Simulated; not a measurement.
# Run report: C2H7BO, geometry relaxation (part 1 of 2)

System: C2H7BO.
Method: RKS PBE0-D4/def2-SVP.

The input holds or restrains some coordinates. It belongs to a series of runs on one base structure; here: pulled along the bonds that form and break, towards end A.

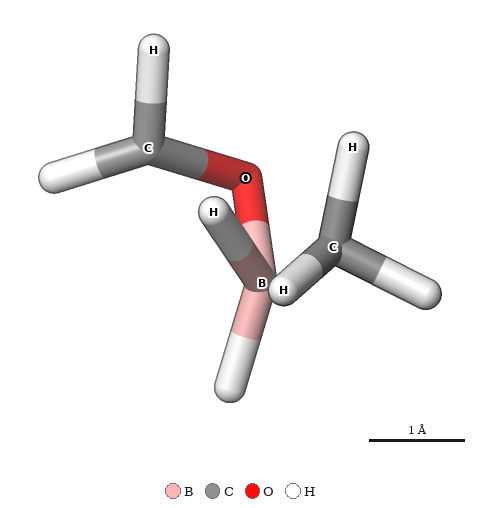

The structure as given in the input (stick view, seen at a tilt).

**Input**
```yaml
crystal:
  periodic: [false, false, false]
  atoms:
    - { symbol: B, position_ang: [-0.6153, -0.1803, 0.7628] }
    - { symbol: C, position_ang: [1.2143, -0.2531, 0.4921] }
    - { symbol: O, position_ang: [-1.3776, -0.8251, -0.2044] }
    - { symbol: C, position_ang: [-0.9665, 0.2933, -0.9944] }
    - { symbol: H, position_ang: [0.2064, 0.4051, -0.2435] }
    - { symbol: H, position_ang: [-1.0043, 0.4319, 1.6776] }
    - { symbol: H, position_ang: [1.7271, 0.7016, 0.6137] }
    - { symbol: H, position_ang: [1.542, -0.7551, -0.4168] }
    - { symbol: H, position_ang: [1.5796, -0.8786, 1.3144] }
    - { symbol: H, position_ang: [-0.6062, -0.0295, -1.965] }
    - { symbol: H, position_ang: [-1.6995, 1.0898, -1.0367] }
basis:
  gaussian: { orbitals: def2-SVP }
hamiltonian:
  xc: pbe0
  dispersion: d4
relax:
  f_tol: 0.15
  max_steps: 25
  restrain:
    - { distance: [4, 1], at: 2.37, k: 30.0 }
    - { distance: [0, 3], at: 2.9, k: 30.0 }
    - { distance: [0, 1], at: 1.6, k: 30.0 }
    - { distance: [4, 3], at: 1.07, k: 30.0 }
```

Launched with:
```bash
dft run input.yaml --threads 2 --pin off --max-ram 3072MiB --backend cpu --events-out ev --progress --plain --runs-dir out
```

**The program's output**
```
The last accepted step is kept in [file] (removed where the run ends without a failure and the disk answers)
Engine: dft, aarch64-unknown-linux-gnu
Functional definition: PBE0
  parameter a = 0.25
  parameter kappa = 0.804
  parameter beta = 0.06672455060314922
  exchange = (1 - a)*pbe_x(kappa = kappa, mu = beta*pi^2/3) + a*exact_x
  correlation = pbe_c(beta = beta)
1022 factors; integrals over basis functions are off by at most 2.9e-4 eV
mean field evaluation 1: about -4894.4391 eV, gradient 4.8e1 eV
mean field evaluation 2: about -4892.3464 eV, gradient 5.9e1 eV
mean field evaluation 4: about -4899.7253 eV, gradient 2.5e0 eV
mean field evaluation 8: about -4899.7335 eV, gradient 4.8e-2 eV
mean field -4899.73347986 eV, -180.0618842262 hartree, gradient 1.5e-5 eV, S^2 0.000000; 0 other end points of the search recorded, 0 dependent functions left out
the calculation of the forces begins
reference -4899.73350479 eV, -180.0618851425 hartree; 16, 16 occupied and 75, 75 virtual orbitals, 1022 factors
relax step   1: F+E_penalty+E_count = -4899.86632392 eV  Δ(F+E_penalty+E_count) = +0.000e0 eV  max|allowed force component| = 2.619e0 eV/Å  E_restraint = 32.78074117 eV  max|allowed force component, restraints' pulls added| = 3.049e1 eV/Å  Δτ_max = 0.0000 Å  (25 SCF iters, accepted)
  distance H 4 - C 1 = 1.4107 Å
  distance B 0 - C 3 = 1.8535 Å
  distance B 0 - C 1 = 1.8509 Å
  distance H 4 - C 3 = 1.3972 Å
these checks for a lower state are left out or cut short: starts, cluster_reference, orbital_swaps, neighbouring_geometries, increment
1022 factors; integrals over basis functions are off by at most 4.1e-4 eV
mean field evaluation 16: about -4899.0592 eV, gradient 1.4e1 eV
mean field -4899.88239600 eV, -180.0673567933 hartree, gradient 3.6e-5 eV, S^2 0.000000; 0 other end points of the search recorded, 0 dependent functions left out
[... from here on the field's lines of each further geometry are left out, up to the last ...]
relax step   2: F+E_penalty+E_count = -4900.01648993 eV  Δ(F+E_penalty+E_count) = -1.502e-1 eV  max|allowed force component| = 5.876e0 eV/Å  E_restraint = 18.30562530 eV  max|allowed force component, restraints' pulls added| = 2.091e1 eV/Å  Δτ_max = 0.1949 Å  (30 SCF iters, accepted)
relax step   3: F+E_penalty+E_count = -4899.82924067 eV  Δ(F+E_penalty+E_count) = +1.872e-1 eV  max|allowed force component| = 7.191e0 eV/Å  E_restraint = 8.57312136 eV  max|allowed force component, restraints' pulls added| = 1.124e1 eV/Å  Δτ_max = 0.1949 Å  (31 SCF iters, accepted)
relax step   4: F+E_penalty+E_count = -4899.59546968 eV  Δ(F+E_penalty+E_count) = +2.338e-1 eV  max|allowed force component| = 6.266e0 eV/Å  E_restraint = 2.89977015 eV  max|allowed force component, restraints' pulls added| = 4.777e0 eV/Å  Δτ_max = 0.1947 Å  (30 SCF iters, accepted)
relax step   5: F+E_penalty+E_count = -4899.96611148 eV  Δ(F+E_penalty+E_count) = -3.706e-1 eV  max|allowed force component| = 6.874e0 eV/Å  E_restraint = 0.84672510 eV  max|allowed force component, restraints' pulls added| = 1.730e0 eV/Å  Δτ_max = 0.1927 Å  (30 SCF iters, accepted)
relax step   6: F+E_penalty+E_count = -4900.64693971 eV  Δ(F+E_penalty+E_count) = -6.808e-1 eV  max|allowed force component| = 6.302e0 eV/Å  E_restraint = 0.64607679 eV  max|allowed force component, restraints' pulls added| = 1.508e0 eV/Å  Δτ_max = 0.1998 Å  (28 SCF iters, accepted)
relax step   7: F+E_penalty+E_count = -4901.24017044 eV  Δ(F+E_penalty+E_count) = -5.932e-1 eV  max|allowed force component| = 4.912e0 eV/Å  E_restraint = 0.49810950 eV  max|allowed force component, restraints' pulls added| = 1.619e0 eV/Å  Δτ_max = 0.1981 Å  (28 SCF iters, accepted)
relax step   8: F+E_penalty+E_count = -4901.66190525 eV  Δ(F+E_penalty+E_count) = -4.217e-1 eV  max|allowed force component| = 5.608e0 eV/Å  E_restraint = 0.43598898 eV  max|allowed force component, restraints' pulls added| = 1.347e0 eV/Å  Δτ_max = 0.1951 Å  (28 SCF iters, accepted)
relax step   9: F+E_penalty+E_count = -4901.97747267 eV  Δ(F+E_penalty+E_count) = -3.156e-1 eV  max|allowed force component| = 4.210e0 eV/Å  E_restraint = 0.41251412 eV  max|allowed force component, restraints' pulls added| = 6.432e-1 eV/Å  Δτ_max = 0.1949 Å  (27 SCF iters, accepted)
relax step  10: F+E_penalty+E_count = -4902.11620912 eV  Δ(F+E_penalty+E_count) = -1.387e-1 eV  max|allowed force component| = 4.233e0 eV/Å  E_restraint = 0.37506730 eV  max|allowed force component, restraints' pulls added| = 3.753e-1 eV/Å  Δτ_max = 0.2000 Å  (27 SCF iters, accepted)
relax step  11: F+E_penalty+E_count = -4902.23133895 eV  Δ(F+E_penalty+E_count) = -1.151e-1 eV  max|allowed force component| = 4.280e0 eV/Å  E_restraint = 0.38349301 eV  max|allowed force component, restraints' pulls added| = 2.597e-1 eV/Å  Δτ_max = 0.2000 Å  (27 SCF iters, accepted)
relax step  12: F+E_penalty+E_count = -4902.26022899 eV  Δ(F+E_penalty+E_count) = -2.889e-2 eV  max|allowed force component| = 4.268e0 eV/Å  E_restraint = 0.37318240 eV  max|allowed force component, restraints' pulls added| = 2.216e-1 eV/Å  Δτ_max = 0.1995 Å  (26 SCF iters, accepted)
the calculation of the forces begins
reference -4902.13611631 eV, -180.1501794873 hartree; 16, 16 occupied and 75, 75 virtual orbitals, 1022 factors
relax step  13: F+E_penalty+E_count = -4902.26551257 eV  Δ(F+E_penalty+E_count) = -5.284e-3 eV  max|allowed force component| = 4.292e0 eV/Å  E_restraint = 0.37128829 eV  max|allowed force component, restraints' pulls added| = 1.093e-1 eV/Å  Δτ_max = 0.0804 Å  (23 SCF iters, accepted)
  distance H 4 - C 1 = 2.4081 Å
  distance B 0 - C 3 = 2.7491 Å
  distance B 0 - C 1 = 1.5914 Å
  distance H 4 - C 3 = 1.0912 Å
1022 factors; integrals over basis functions are off by at most 8.0e-4 eV
mean field evaluation 96: about -4902.1390 eV, gradient 4.4e-2 eV
```

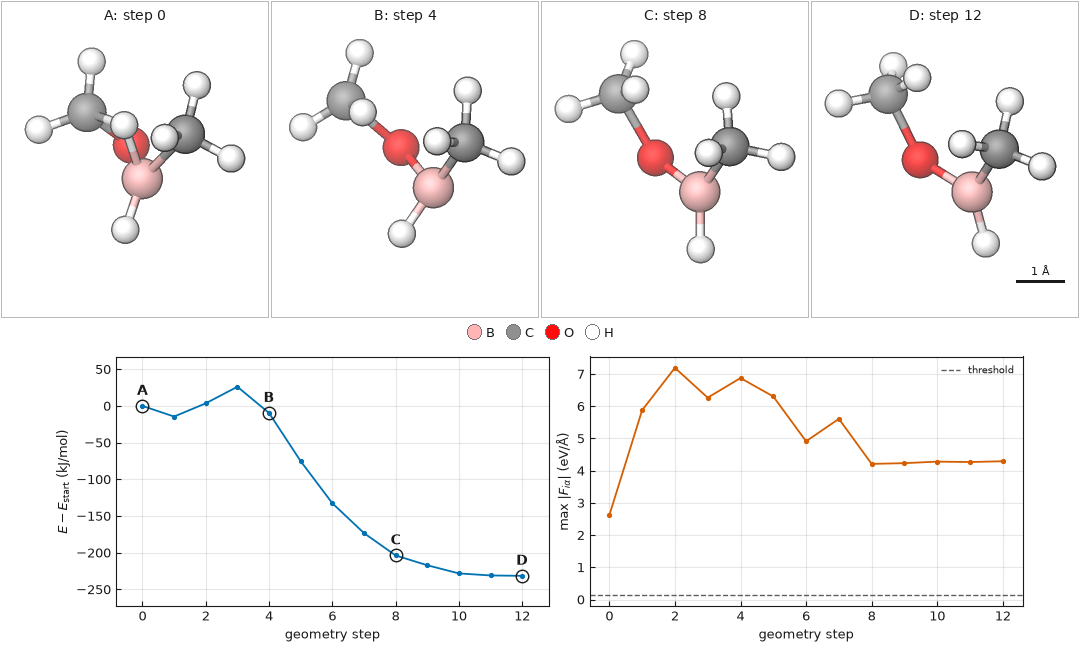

Frames of the restrained relaxation (ball-and-stick view, seen at a tilt) above the curves, on which the letters mark them (the first geometry is step 0 here and step 1 in the log).

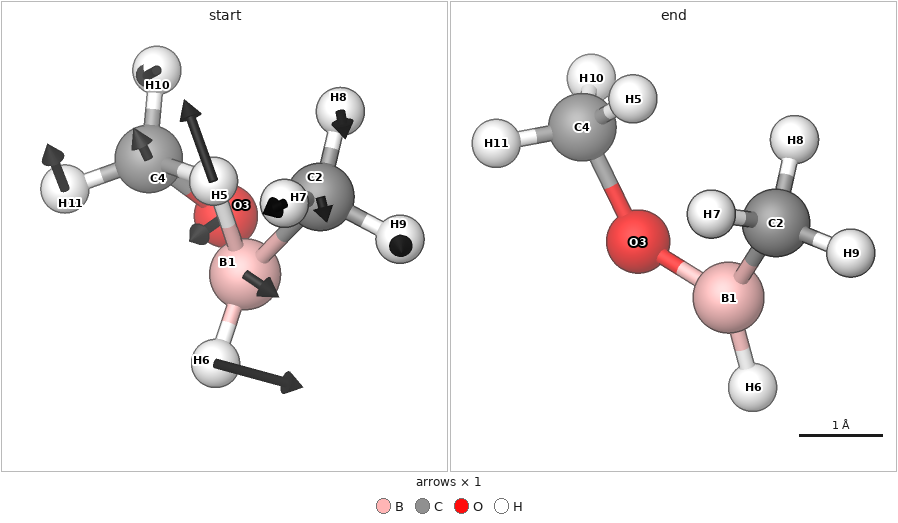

Before (left) and after (right) the restrained relaxation, at one scale (ball-and-stick view, seen at a tilt). The black arrows give the displacements, at true length. H6 moves most after the best rigid fit: 1.23 Å. Largest moves by element: H 1.23 Å, O 0.86 Å, B 0.52 Å, C 0.44 Å. Among the contacts that change: B1–H5 1.425 → 2.711 Å, C4–H5 1.397 → 1.091 Å, B1–C2 1.851 → 1.591 Å, O3–C4 1.430 → 1.565 Å. New bonds form: C4–H5 (1.40 → 1.09 Å). Among the angles that change: B1–O3–C4 82.2° → 132.1°, C2–B1–H6 117.7° → 133.5°, B1–C2–H9 104.0° → 116.7°. After 12 geometry steps the energy has fallen by 231.5 kJ/mol. Largest force component: 2.6 eV/Å at the start, 4.3 eV/Å at the end. (Atoms are counted from 1 in the order of the input.)

```
mean field -4902.13608932 eV, -180.1501784953 hartree, gradient 5.0e-5 eV, S^2 0.000000; 1 other end points of the search recorded, 0 dependent functions left out
the calculation of the forces begins
reference -4902.13611631 eV, -180.1501794873 hartree; 16, 16 occupied and 75, 75 virtual orbitals, 1022 factors
Total energy: -4902.26553956 eV, -180.1549357040 hartree
Atom 0 at    -0.364555    -0.394250     1.200215 Å, force    -0.577874     1.284432    -4.292182 eV/Å
Atom 1 at     1.164492    -0.254862     0.781643 Å, force     0.168450    -0.341065     1.044410 eV/Å
Atom 2 at    -1.210052    -0.041873     0.085378 Å, force     0.027565     0.052874    -0.004023 eV/Å
Atom 3 at    -0.883515     0.438251    -1.367862 Å, force     0.227229    -1.355347     4.191918 eV/Å
Atom 4 at     0.206618     0.422867    -1.321189 Å, force     0.165026     0.316918    -0.978661 eV/Å
Atom 5 at    -0.918922    -0.721035     2.219082 Å, force    -0.005981     0.012392     0.003340 eV/Å
Atom 6 at     1.369689     0.808564     0.573531 Å, force     0.036705     0.027059    -0.011089 eV/Å
Atom 7 at     1.350637    -0.810940    -0.151056 Å, force    -0.012027    -0.014589     0.012213 eV/Å
Atom 8 at     1.911387    -0.592211     1.516770 Å, force    -0.021162     0.025503     0.021005 eV/Å
Atom 9 at    -1.315221    -0.294458    -2.057084 Å, force    -0.000620    -0.010479     0.010239 eV/Å
Atom 10 at    -1.310558     1.439947    -1.479627 Å, force    -0.007310     0.002302     0.002829 eV/Å
Dipole moment:     0.213335     0.126129    -0.357773 e Å
```

**Trajectory as extended XYZ (Å, eV, eV/Å), 13 frames, from step=1 to step=13**
```
11
Properties=species:S:1:pos:R:3:forces:R:3 step=1 energy=-4899.86632
B    -0.6153   -0.1803    0.7628    2.2066  -0.2932  -2.6194
C     1.2143   -0.2531    0.4921   -0.7217  -1.1826   2.0027
O    -1.3776   -0.8251   -0.2044   -0.2252  -0.3081   0.1421
C    -0.9665    0.2933   -0.9944    0.3768  -0.5609   1.9493
H     0.2064    0.4051   -0.2435   -1.6870   1.3312  -1.7092
H    -1.0043    0.4319    1.6776   -0.2221   0.5436   0.8147
H     1.7271    0.7016    0.6137    0.1313   0.3707  -0.0356
H     1.5420   -0.7551   -0.4168   -0.0348  -0.0905  -0.4220
H     1.5796   -0.8786    1.3144    0.0934  -0.1714   0.2983
H    -0.6062   -0.0295   -1.9650    0.3816  -0.0500  -0.4132
H    -1.6995    1.0898   -1.0367   -0.2989   0.4111  -0.0077
```

Time and hardware: the PBE0-D4/def2-SVP relaxation behind this (11 atoms in its input) needed 24 s (wall time) on 2 threads of Arm Neoverse V2, with a peak memory of 0.17 GiB. The host was shared with other jobs. The program was a development build.
